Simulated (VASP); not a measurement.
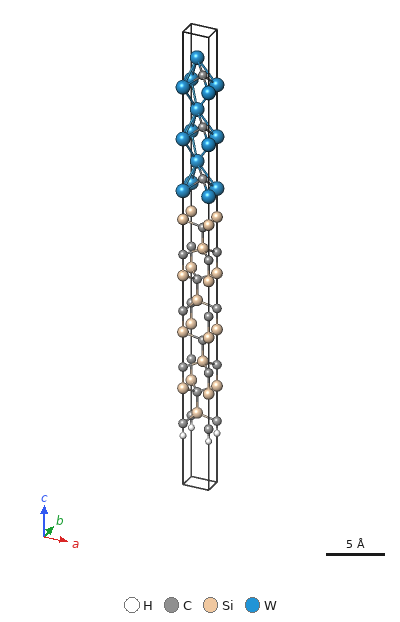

Figure 1. The starting structure (ball-and-stick view of the cell of the calculation, with the vacuum cut short, seen slightly off an axis).

**Geometry relaxation of W6Si8HC11 (part 1 of 6)**

The run: geometry relaxation of W6Si8HC11 (slab, 26 atoms in the cell). Method and program: Kohn-Sham DFT of a periodic cell, PBE, VASP PAW PBE potentials, recommended (VASP 6.6.1).

The run did not end well.

## OSZICAR
```
N       E                     dE             d eps       ncg     rms          rms(c)
DAV:   1     0.160939804442E+04    0.16094E+04   -0.86656E+04  6352   0.164E+03
DAV:   2    -0.121070162920E+03   -0.17305E+04   -0.16792E+04  6592   0.461E+02
DAV:   3    -0.249489563996E+03   -0.12842E+03   -0.12573E+03  7304   0.119E+02
DAV:   4    -0.255027237331E+03   -0.55377E+01   -0.54847E+01  7352   0.243E+01
DAV:   5    -0.255258059880E+03   -0.23082E+00   -0.22992E+00  7800   0.483E+00    0.677E+01
DAV:   6    -0.112845339881E+04   -0.87320E+03   -0.60904E+03  9888   0.131E+02    0.186E+02
DAV:   7    -0.199638192393E+04   -0.86793E+03   -0.15546E+03  7288   0.911E+01    0.225E+02
DAV:   8    -0.221612858854E+04   -0.21975E+03   -0.54974E+02  7312   0.513E+01    0.313E+02
DAV:   9    -0.151929970660E+04    0.69683E+03   -0.25522E+02  7128   0.482E+01    0.355E+02
DAV:  10    -0.121719653156E+04    0.30210E+03   -0.38983E+04 10632   0.164E+02    0.149E+02
DAV:  11    -0.144849076335E+04   -0.23129E+03   -0.52013E+04  8448   0.568E+02    0.187E+02
DAV:  12    -0.400291362699E+04   -0.25544E+04   -0.87534E+03  8992   0.277E+02    0.295E+02
DAV:  13    -0.128491442476E+04    0.27180E+04   -0.11733E+04 10360   0.182E+02    0.105E+02
DAV:  14    -0.133870239462E+04   -0.53788E+02   -0.13537E+03  8824   0.129E+02    0.105E+02
DAV:  15    -0.175903077848E+04   -0.42033E+03   -0.59849E+02  8872   0.515E+01    0.119E+02
DAV:  16    -0.171981320331E+04    0.39218E+02   -0.16169E+02  9392   0.278E+01    0.121E+02
DAV:  17    -0.223947085705E+04   -0.51966E+03   -0.14408E+02  8760   0.291E+01    0.154E+02
DAV:  18    -0.218241475311E+04    0.57056E+02   -0.67989E+01  8920   0.154E+01    0.162E+02
DAV:  19    -0.220248800686E+04   -0.20073E+02   -0.12667E+01  9912   0.574E+00    0.164E+02
DAV:  20    -0.217267940194E+04    0.29809E+02   -0.23272E+00  9032   0.287E+00    0.163E+02
DAV:  21    -0.139549744921E+04    0.77718E+03   -0.28799E+02  8192   0.353E+01    0.119E+02
DAV:  22    -0.153911671544E+04   -0.14362E+03   -0.10115E+02  7928   0.245E+01    0.110E+02
DAV:  23    -0.170031778978E+04   -0.16120E+03   -0.27013E+01  8520   0.147E+01    0.114E+02
DAV:  24    -0.222227093848E+04   -0.52195E+03   -0.53202E+01  7976   0.301E+01    0.121E+02
DAV:  25    -0.195106313162E+04    0.27121E+03   -0.16942E+02  7832   0.447E+01    0.120E+02
DAV:  26    -0.199804144623E+04   -0.46978E+02   -0.12237E+02  9712   0.268E+01    0.116E+02
DAV:  27    -0.191139198897E+04    0.86649E+02   -0.36569E+01 10128   0.126E+01    0.113E+02
DAV:  28    -0.216017890996E+04   -0.24879E+03   -0.31995E+01  8080   0.234E+01    0.122E+02
DAV:  29    -0.271497047577E+04   -0.55479E+03   -0.14000E+02  8432   0.409E+01    0.139E+02
DAV:  30    -0.352489458894E+04   -0.80992E+03   -0.55461E+01  9192   0.327E+01    0.162E+02
DAV:  31    -0.653763092488E+04   -0.30127E+04   -0.79249E+02  9816   0.723E+01    0.239E+02
DAV:  32    -0.689270505712E+04   -0.35507E+03   -0.50071E+02 10976   0.666E+01    0.244E+02
DAV:  33    -0.734174157037E+04   -0.44904E+03   -0.19720E+02 11448   0.408E+01    0.243E+02
DAV:  34    -0.775850066517E+04   -0.41676E+03   -0.11671E+02 10248   0.510E+01    0.237E+02
DAV:  35    -0.779987064422E+04   -0.41370E+02   -0.40587E+01 10768   0.194E+01    0.234E+02
DAV:  36    -0.845744331161E+04   -0.65757E+03   -0.44250E+01 10432   0.236E+01    0.237E+02
DAV:  37    -0.952144612699E+04   -0.10640E+04   -0.10699E+02 10672   0.306E+01    0.246E+02
DAV:  38    -0.912147265511E+04    0.39997E+03   -0.54463E+01  9192   0.372E+01    0.246E+02
DAV:  39    -0.904360754583E+04    0.77865E+02   -0.16582E+01 10888   0.106E+01    0.246E+02
DAV:  40    -0.901775736140E+04    0.25850E+02   -0.80631E+00 11248   0.926E+00    0.245E+02
DAV:  41    -0.822279134902E+04    0.79497E+03   -0.33305E+01  9312   0.198E+01    0.253E+02
DAV:  42    -0.777124958456E+04    0.45154E+03   -0.58619E+01  9008   0.330E+01    0.249E+02
DAV:  43    -0.814057280091E+04   -0.36932E+03   -0.64902E+01 10560   0.240E+01    0.255E+02
DAV:  44    -0.829744279278E+04   -0.15687E+03   -0.32512E+01 11144   0.172E+01    0.256E+02
DAV:  45    -0.863725000255E+04   -0.33981E+03   -0.50605E+01 10784   0.274E+01    0.232E+02
DAV:  46    -0.742917186756E+04    0.12081E+04   -0.52307E+01  9832   0.382E+01    0.234E+02
DAV:  47    -0.772558069956E+04   -0.29641E+03   -0.33370E+01 10400   0.199E+01    0.235E+02
DAV:  48    -0.818832685967E+04   -0.46275E+03   -0.24508E+01  9880   0.193E+01    0.247E+02
DAV:  49    -0.986905967149E+04   -0.16807E+04   -0.48329E+01 10528   0.233E+01    0.239E+02
DAV:  50    -0.127576129959E+05   -0.28886E+04   -0.28018E+02 11208   0.479E+01    0.205E+02
DAV:  51    -0.262415822351E+04    0.10133E+05   -0.10700E+04  7104   0.335E+02    0.401E+02
DAV:  52    -0.499156070370E+04   -0.23674E+04   -0.28349E+04 10992   0.228E+02    0.509E+02
DAV:  53    -0.885606671712E+04   -0.38645E+04   -0.31292E+04 10720   0.658E+02    0.406E+02
DAV:  54    -0.138860724315E+05   -0.50300E+04   -0.32890E+04  9640   0.591E+02    0.641E+02
DAV:  55    -0.167239417856E+05   -0.28379E+04   -0.12862E+04  9856   0.484E+02    0.810E+02
DAV:  56    -0.237875642911E+05   -0.70636E+04   -0.34839E+04 11200   0.864E+02    0.425E+03
DAV:  57    -0.228039841311E+05    0.98358E+03   -0.20529E+04 11200   0.721E+02    0.157E+03
DAV:  58    -0.127272228384E+05    0.10077E+05   -0.52080E+03 11248   0.323E+02    0.750E+02
DAV:  59    -0.172247351580E+04    0.11005E+05   -0.15765E+04 11216   0.237E+02    0.283E+02
DAV:  60    -0.266187399191E+04   -0.93940E+03   -0.51113E+03  9432   0.257E+02
   1 F= -.26618740E+04 E0= -.26618745E+04  d E =-.266187E+04
       N       E                     dE             d eps       ncg     rms          rms(c)
DAV:   1    -0.215969155601E+03    0.15065E+04   -0.28656E+04  9408   0.470E+02    0.170E+02
DAV:   2    -0.882490695390E+05   -0.88033E+05   -0.11670E+06  9880   0.947E+03    0.408E+02
DAV:   3    -0.113171604917E+05    0.76932E+05   -0.63209E+04  7272   0.150E+03    0.518E+02
DAV:   4    -0.118868518358E+05   -0.56969E+03   -0.88221E+03  9872   0.398E+02    0.904E+02
DAV:   5    -0.160208915731E+05   -0.41340E+04   -0.17091E+05 11520   0.695E+02    0.162E+03
DAV:   6    -0.104605812294E+05    0.55603E+04   -0.16882E+04  8480   0.516E+02    0.249E+03
DAV:   7    -0.187072208239E+05   -0.82466E+04   -0.40518E+05  8336   0.210E+03    0.177E+03
DAV:   8    -0.286750418588E+04    0.15840E+05   -0.64612E+04  9328   0.112E+03    0.657E+02
DAV:   9    -0.375225256346E+04   -0.88475E+03   -0.89990E+03  9064   0.374E+02    0.593E+02
DAV:  10    -0.873822233974E+04   -0.49860E+04   -0.67168E+04  9736   0.536E+02    0.117E+03
DAV:  11    -0.148553588496E+05   -0.61171E+04   -0.11527E+04  8912   0.528E+02    0.175E+03
DAV:  12    -0.187350196572E+05   -0.38797E+04   -0.48049E+03 10856   0.276E+02    0.225E+03
DAV:  13    -0.201303622096E+05   -0.13953E+04   -0.17700E+03 10904   0.143E+02    0.260E+03
DAV:  14    -0.210760334375E+05   -0.94567E+03   -0.75713E+02 11176   0.838E+01    0.283E+03
DAV:  15    -0.212966065525E+05   -0.22057E+03   -0.50870E+02 10920   0.718E+01    0.281E+03
DAV:  16    -0.178931132361E+05    0.34035E+04   -0.55813E+02 10016   0.808E+01    0.252E+03
DAV:  17    -0.104302021510E+05    0.74629E+04   -0.12140E+03  9624   0.888E+01    0.169E+03
DAV:  18    -0.533768073115E+04    0.50925E+04   -0.15826E+05 11240   0.411E+02    0.344E+02
DAV:  19    -0.101277253684E+05   -0.47900E+04   -0.43141E+04  9848   0.626E+02    0.228E+02
DAV:  20    -0.638216093324E+04    0.37456E+04   -0.58932E+03 10960   0.308E+02    0.198E+02
DAV:  21    -0.417752494542E+04    0.22046E+04   -0.14631E+03  9640   0.118E+02    0.165E+02
DAV:  22    -0.370229035494E+04    0.47523E+03   -0.81714E+02  9056   0.943E+01    0.161E+02
DAV:  23    -0.176550398725E+04    0.19368E+04   -0.16420E+04 11048   0.165E+02    0.147E+02
DAV:  24    -0.269865924374E+04   -0.93316E+03   -0.12873E+04 10088   0.302E+02    0.427E+02
DAV:  25    -0.330580582124E+04   -0.60715E+03   -0.51223E+03  9984   0.231E+02    0.505E+02
DAV:  26    -0.394678328494E+04   -0.64098E+03   -0.18076E+03  9872   0.111E+02    0.678E+02
DAV:  27    -0.166316192765E+04    0.22836E+04   -0.18699E+03 10552   0.901E+01    0.389E+02
DAV:  28    -0.184170952268E+04   -0.17855E+03   -0.74504E+02  9880   0.628E+01    0.416E+02
DAV:  29    -0.213843561062E+04   -0.29673E+03   -0.15802E+02  9592   0.304E+01    0.521E+02
DAV:  30    -0.202245694472E+04    0.11598E+03   -0.84898E+01  8488   0.163E+01    0.567E+02
DAV:  31    -0.317545997980E+04   -0.11530E+04   -0.13401E+03  8792   0.455E+01    0.814E+02
DAV:  32    -0.758082046529E+04   -0.44054E+04   -0.64763E+03  8944   0.143E+02    0.125E+03
DAV:  33    -0.820815780769E+04   -0.62734E+03   -0.27223E+03  9272   0.125E+02    0.155E+03
DAV:  34    -0.236530450816E+04    0.58429E+04   -0.13873E+04  9232   0.129E+02    0.112E+03
DAV:  35    -0.513700501528E+04   -0.27717E+04   -0.53869E+03  8472   0.167E+02    0.167E+03
DAV:  36    -0.797086067362E+04   -0.28339E+04   -0.24448E+03  8008   0.861E+01    0.201E+03
DAV:  37    -0.985215266450E+04   -0.18813E+04   -0.41954E+02  9176   0.550E+01    0.219E+03
DAV:  38    -0.778301244289E+04    0.20691E+04   -0.15039E+02  9024   0.334E+01    0.194E+03
DAV:  39    -0.670662048945E+04    0.10764E+04   -0.46008E+01  8296   0.258E+01    0.175E+03
DAV:  40    -0.609457340060E+04    0.61205E+03   -0.19885E+01  8968   0.116E+01    0.166E+03
DAV:  41    -0.691311670016E+04   -0.81854E+03   -0.18240E+01  8024   0.133E+01    0.171E+03
DAV:  42    -0.602919662916E+04    0.88392E+03   -0.31775E+01  8016   0.151E+01    0.159E+03
DAV:  43    -0.639299898389E+04   -0.36380E+03   -0.28687E+00  7728   0.443E+00    0.158E+03
DAV:  44    -0.569098676822E+04    0.70201E+03   -0.18504E+01  7408   0.168E+01    0.150E+03
DAV:  45    -0.493068438810E+04    0.76030E+03   -0.10844E+02  7488   0.181E+01    0.138E+03
DAV:  46    -0.482100096790E+04    0.10968E+03   -0.35510E+01  8248   0.763E+00    0.135E+03
DAV:  47    -0.113266178240E+05   -0.65056E+04   -0.21703E+05 11064   0.415E+02    0.109E+03
DAV:  48    -0.845243266264E+04    0.28742E+04   -0.22249E+04  7824   0.578E+02    0.147E+03
DAV:  49    -0.105739200953E+05   -0.21215E+04   -0.78024E+03 10720   0.317E+02    0.171E+03
DAV:  50    -0.124779215532E+05   -0.19040E+04   -0.17248E+03  9680   0.173E+02    0.170E+03
DAV:  51    -0.126254185875E+05   -0.14750E+03   -0.45804E+02 11496   0.702E+01    0.167E+03
DAV:  52    -0.157342332508E+05   -0.31088E+04   -0.45499E+03 10384   0.304E+02    0.248E+03
DAV:  53    -0.113766155487E+05    0.43576E+04   -0.20419E+03 10128   0.138E+02    0.277E+03
DAV:  54    -0.194513514059E+05   -0.80747E+04   -0.11291E+03 10864   0.150E+02    0.321E+03
DAV:  55    -0.130492976928E+05    0.64021E+04   -0.41360E+02  9752   0.827E+01    0.311E+03
DAV:  56    -0.125685471812E+05    0.48075E+03   -0.69537E+01 11264   0.248E+01    0.307E+03
DAV:  57    -0.142593110283E+05   -0.16908E+04   -0.62336E+01  8896   0.341E+01    0.297E+03
DAV:  58    -0.198320386581E+05   -0.55727E+04   -0.69368E+01  9872   0.462E+01    0.323E+03
DAV:  59    -0.900849811332E+04    0.10824E+05   -0.23516E+02  7112   0.827E+01    0.273E+03
DAV:  60    -0.100633543683E+05   -0.10549E+04   -0.42473E+02 10256   0.594E+01
   2 F= -.10063354E+05 E0= -.10063353E+05  d E =-.740148E+04
       N       E                     dE             d eps       ncg     rms          rms(c)
DAV:   1    -0.563888852655E+04    0.33696E+04   -0.10294E+03  8760   0.945E+01    0.232E+03
DAV:   2    -0.377919016894E+06   -0.37228E+06   -0.94424E+06 10896   0.178E+04    0.179E+03
DAV:   3    -0.122457086535E+06    0.25546E+06   -0.36004E+05 11104   0.792E+03    0.200E+03
DAV:   4    -0.124615960891E+06   -0.21589E+04   -0.73210E+04 11392   0.335E+03    0.245E+03
DAV:   5    -0.130466900877E+06   -0.58509E+04   -0.25326E+04 11496   0.170E+03    0.266E+03
DAV:   6    -0.148707933326E+06   -0.18241E+05   -0.12978E+04 11496   0.153E+03    0.287E+03
DAV:   7    -0.960778924910E+05    0.52630E+05   -0.20969E+04 11512   0.142E+03    0.242E+03
DAV:   8    -0.154365439085E+06   -0.58288E+05   -0.20913E+06 11520   0.392E+03    0.105E+03
DAV:   9    -0.111827222408E+06    0.42538E+05   -0.67562E+05 10464   0.610E+03    0.969E+02
DAV:  10    -0.772421904721E+05    0.34585E+05   -0.15537E+05 10464   0.347E+03    0.904E+02
DAV:  11    -0.805956332810E+05   -0.33534E+04   -0.50479E+04 11416   0.188E+03    0.913E+02
DAV:  12    -0.826276085475E+05   -0.20320E+04   -0.17766E+04 11512   0.108E+03    0.934E+02
DAV:  13    -0.822958010288E+05    0.33181E+03   -0.76290E+03 11520   0.704E+02    0.948E+02
DAV:  14    -0.779122787448E+05    0.43835E+04   -0.52168E+03 11520   0.527E+02    0.977E+02
DAV:  15    -0.730471172660E+05    0.48652E+04   -0.31868E+03 11520   0.448E+02    0.102E+03
DAV:  16    -0.764890535678E+05   -0.34419E+04   -0.16694E+03 11520   0.342E+02    0.104E+03
DAV:  17    -0.883365022542E+05   -0.11847E+05   -0.71987E+02 11432   0.280E+02    0.102E+03
DAV:  18    -0.877527355438E+05    0.58377E+03   -0.36134E+02 11504   0.179E+02    0.969E+02
DAV:  19    -0.875990108146E+05    0.15372E+03   -0.22620E+02 11496   0.131E+02    0.981E+02
DAV:  20    -0.864228715552E+05    0.11761E+04   -0.15921E+02 11504   0.102E+02    0.992E+02
DAV:  21    -0.105329700648E+06   -0.18907E+05   -0.24742E+02 11520   0.151E+02    0.960E+02
DAV:  22    -0.123843168272E+06   -0.18513E+05   -0.10167E+03 11480   0.390E+02    0.116E+03
DAV:  23    -0.133095436755E+06   -0.92523E+04   -0.17911E+03 11520   0.458E+02    0.134E+03
DAV:  24    -0.135360196317E+06   -0.22648E+04   -0.14966E+03 11448   0.453E+02    0.147E+03
DAV:  25    -0.135297701031E+06    0.62495E+02   -0.86157E+02 11520   0.344E+02    0.159E+03
DAV:  26    -0.135818197369E+06   -0.52050E+03   -0.65499E+02 11456   0.264E+02    0.174E+03
DAV:  27    -0.134304902391E+06    0.15133E+04   -0.38514E+02 11296   0.254E+02    0.179E+03
DAV:  28    -0.147137627122E+06   -0.12833E+05   -0.23433E+02 11512   0.209E+02    0.158E+03
DAV:  29    -0.156421132384E+06   -0.92835E+04   -0.12806E+02 10808   0.187E+02    0.179E+03
DAV:  30    -0.157678111092E+06   -0.12570E+04   -0.11806E+02 11512   0.110E+02    0.175E+03
DAV:  31    -0.171001028832E+06   -0.13323E+05   -0.12857E+02 11496   0.147E+02    0.192E+03
DAV:  32    -0.176543849426E+06   -0.55428E+04   -0.15658E+04 11016   0.111E+03    0.696E+03
DAV:  33    -0.180642074524E+06   -0.40982E+04   -0.82171E+03 11520   0.998E+02    0.891E+03
DAV:  34    -0.202697920191E+06   -0.22056E+05   -0.39005E+03 10840   0.102E+03    0.971E+03
DAV:  35    -0.207534746802E+06   -0.48368E+04   -0.13023E+04 11520   0.781E+02    0.133E+04
DAV:  36    -0.208320730851E+06   -0.78598E+03   -0.74028E+03 11520   0.129E+03    0.144E+04
DAV:  37    -0.213763107015E+06   -0.54424E+04   -0.49282E+03 11520   0.880E+02    0.158E+04
DAV:  38    -0.213276191556E+06    0.48692E+03   -0.43469E+03 11520   0.915E+02    0.166E+04
DAV:  39    -0.213399853073E+06   -0.12366E+03   -0.36787E+03 11520   0.813E+02    0.174E+04
DAV:  40    -0.213970351616E+06   -0.57050E+03   -0.31261E+03 11520   0.747E+02    0.180E+04
DAV:  41    -0.214932251955E+06   -0.96190E+03   -0.27578E+03 11520   0.689E+02    0.186E+04
DAV:  42    -0.215141102572E+06   -0.20885E+03   -0.22708E+03 11520   0.631E+02    0.190E+04
DAV:  43    -0.215337075429E+06   -0.19597E+03   -0.18375E+03 11520   0.566E+02    0.193E+04
DAV:  44    -0.215893127292E+06   -0.55605E+03   -0.15249E+03 11520   0.499E+02    0.196E+04
DAV:  45    -0.215914575644E+06   -0.21448E+02   -0.12482E+03 11520   0.465E+02    0.199E+04
DAV:  46    -0.215909353866E+06    0.52218E+01   -0.10285E+03 11520   0.399E+02    0.201E+04
DAV:  47    -0.262159765858E+06   -0.46250E+05   -0.43048E+06 11280   0.865E+02    0.629E+03
DAV:  48    -0.134137091683E+06    0.12802E+06   -0.84088E+04 11512   0.309E+03    0.614E+03
DAV:  49    -0.823869787862E+05    0.51750E+05   -0.11125E+06 11512   0.232E+03    0.268E+03
DAV:  50    -0.109624325683E+06   -0.27237E+05   -0.16222E+05 10208   0.485E+03    0.380E+03
DAV:  51    -0.758923452577E+05    0.33732E+05   -0.38276E+04 11520   0.142E+03    0.452E+03
DAV:  52    -0.315141629076E+06   -0.23925E+06   -0.10182E+06 10592   0.135E+04    0.153E+04
DAV:  53    -0.225732860835E+06    0.89409E+05   -0.18238E+06 10600   0.110E+04    0.492E+03
DAV:  54    -0.203997800644E+06    0.21735E+05   -0.84994E+04 10336   0.382E+03    0.533E+03
DAV:  55    -0.237175543186E+06   -0.33178E+05   -0.24266E+04 11520   0.157E+03    0.579E+03
DAV:  56    -0.232766741448E+06    0.44088E+04   -0.97257E+03 11520   0.897E+02    0.590E+03
DAV:  57    -0.169528415820E+06    0.63238E+05   -0.16813E+04  9032   0.142E+03    0.478E+03
DAV:  58    -0.136135127022E+06    0.33393E+05   -0.76635E+03 11520   0.424E+02    0.372E+03
DAV:  59    -0.146726406762E+06   -0.10591E+05   -0.76120E+03 11216   0.588E+02    0.387E+03
DAV:  60    -0.150025436408E+06   -0.32990E+04   -0.87977E+03 11368   0.715E+02
   3 F= -.15002544E+06 E0= -.15002544E+06  d E =-.147364E+06
       N       E                     dE             d eps       ncg     rms          rms(c)
DAV:   1    -0.168638059921E+06   -0.21912E+05   -0.18141E+04 11328   0.107E+03    0.342E+03
DAV:   2    -0.256631020332E+06   -0.87993E+05   -0.31699E+06 11192   0.682E+03    0.196E+03
DAV:   3    -0.141900073361E+06    0.11473E+06   -0.36216E+06  5784   0.150E+04    0.336E+03
DAV:   4    -0.159333042886E+06   -0.17433E+05   -0.13502E+05 10896   0.491E+03    0.401E+03
DAV:   5    -0.178136746371E+06   -0.18804E+05   -0.39442E+04 11424   0.209E+03    0.463E+03
DAV:   6    -0.158405432575E+06    0.19731E+05   -0.20277E+04 11520   0.121E+03    0.502E+03
DAV:   7    -0.323435990244E+06   -0.16503E+06   -0.64630E+04 11128   0.273E+03    0.629E+03
```

Time and hardware: the PBE relaxation behind this (26 atoms in its input) lasted 2.6 h of wall time on 4 MPI ranks of Intel Xeon Platinum 8488C (Sapphire Rapids). Launch command: `mpirun -np 4 vasp_std > vasp.out`. The host was shared, so the time is rough.
